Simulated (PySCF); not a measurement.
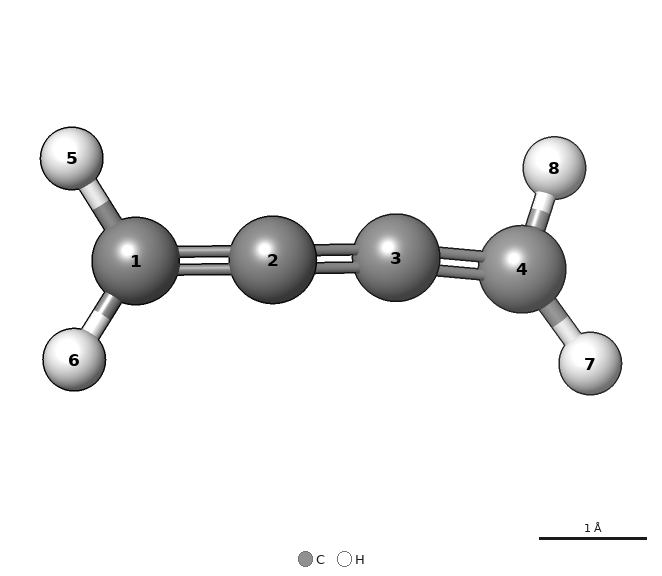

Atoms carry their numbers in the input. Geometry: a frame of a GFN2-xTB molecular-dynamics simulation, not a minimum.

Give the bond lengths.

```json
{"bond": "C1–C2", "length (Å)": "1.289", "order": "double"}
{"bond": "C1–H5", "length (Å)": "1.140", "order": "single"}
{"bond": "C1–H6", "length (Å)": "1.099", "order": "single"}
{"bond": "C2–C3", "length (Å)": "1.271", "order": "double"}
{"bond": "C3–C4", "length (Å)": "1.298", "order": "double"}
{"bond": "C4–H7", "length (Å)": "1.097", "order": "single"}
{"bond": "C4–H8", "length (Å)": "1.036", "order": "single"}
```

Run time: the PBE0/pcSseg-1 NMR shielding run behind this (8 atoms in its input) took 8.7 s of wall time on one thread (processor not recorded).
